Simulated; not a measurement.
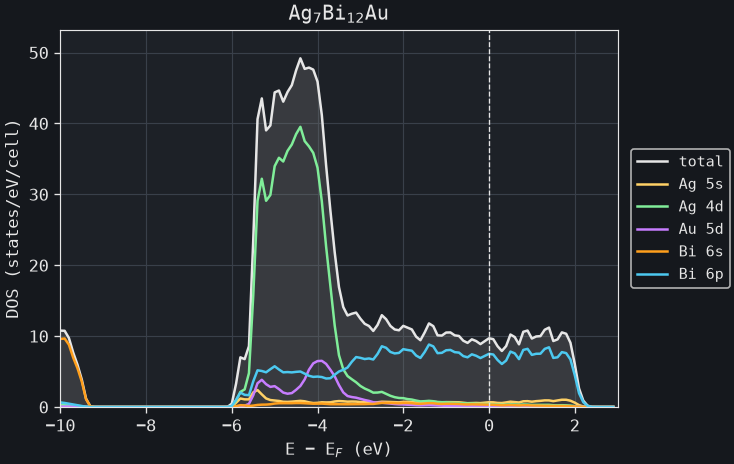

Density of states. Energies are counted from the Fermi level. The partial curves are projected on Löwdin-orthogonalised atomic shells.

Input of the run:

```
crystal:
  lattice:
    - [-7.937889, 5.707053, 2.342695]
    - [7.47607, 4.80644, -1.926924]
    - [-2.235294, -5.45312, -6.303943]
  atoms:
    - { symbol: Ag, position: [0.5252298631, 0.7304428801, 0.7987718882] }
    - { symbol: Ag, position: [0.1677736846, 0.3861765672, 0.5958597832] }
    - { symbol: Ag, position: [0.275291087, 0.1422603081, 0.4206751201] }
    - { symbol: Ag, position: [0.3365238021, 0.4401440765, 0.3509302279] }
    - { symbol: Ag, position: [0.3615745146, 0.8714064505, 0.2621774763] }
    - { symbol: Ag, position: [0.0325925385, 0.014361492, 0.0122649379] }
    - { symbol: Ag, position: [0.8999823351, 0.9494631098, 0.2592337874] }
    - { symbol: Au, position: [0.993717859, 0.6902951001, 0.1083974236] }
    - { symbol: Bi, position: [0.0942719588, 0.4023522706, 0.9679844477] }
    - { symbol: Bi, position: [0.1027270128, 0.7056174927, 0.8166277295] }
    - { symbol: Bi, position: [0.1809815625, 0.1074680607, 0.7069560414] }
    - { symbol: Bi, position: [0.2173029079, 0.6842357002, 0.4689951389] }
    - { symbol: Bi, position: [0.532270591, 0.1471059439, 0.7419589544] }
    - { symbol: Bi, position: [0.6983165942, 0.5248634696, 0.7000715329] }
    - { symbol: Bi, position: [0.7136960617, 0.8569241305, 0.6179412175] }
    - { symbol: Bi, position: [0.7422426579, 0.1634119656, 0.4409834146] }
    - { symbol: Bi, position: [0.8404296429, 0.6425515634, 0.3407937493] }
    - { symbol: Bi, position: [0.4342692081, 0.1819145282, 0.1681037082] }
    - { symbol: Bi, position: [0.5064100199, 0.6613119291, 0.0963037976] }
    - { symbol: Bi, position: [0.8478102597, 0.1899085056, 0.129055225] }
basis:
  ecutwfc: 420
kpoints:
  mp_grid: { grid: [5, 5, 5] }
hamiltonian:
  xc: pbe
scf:
  occupations: { method: gaussian, width: 0.1 }
  n_extra_bands: 10
output:
  forces: true
  stress: true
  eigenvalues: true
  populations: true
  dos:
    method: { smearing: { sigma: 0.1, scheme: gaussian } }
    projected: true
    de: 0.02
  write_density: true
  write_potential: true
  elf: true
  volumetric_format: npy
```

Command:
```bash
dft run input.yaml --threads 4 --pin off --max-ram 9216MiB --backend cpu --events-out ev --progress --plain --runs-dir out
```

What is the density of states at the Fermi level?

It is a metal. The density of states at the Fermi level is about 9.2 per eV and cell (mean within 0.25 eV), or 0.46 per atom.

Which states dominate at the Fermi level?

By projected weight, the states within 0.3 eV of the Fermi level are Bi 6p (80 %).

Where is the centre of the Ag 4d band?

Over the range shown, the centre of the Ag 4d weight lies 4.4 eV below the Fermi level, and the shell is essentially full.

The structure was built from a prototype or by substitution, so it need not be a known phase. Spin-orbit coupling is left out, which matters for Bi and Au.

Cost: the PBE single point behind this (20 atoms in its input) needed 6.1 min on 4 threads of Arm Neoverse V2, with a peak memory of 5 GiB. The host was shared, so the time is rough. The program was a development build.
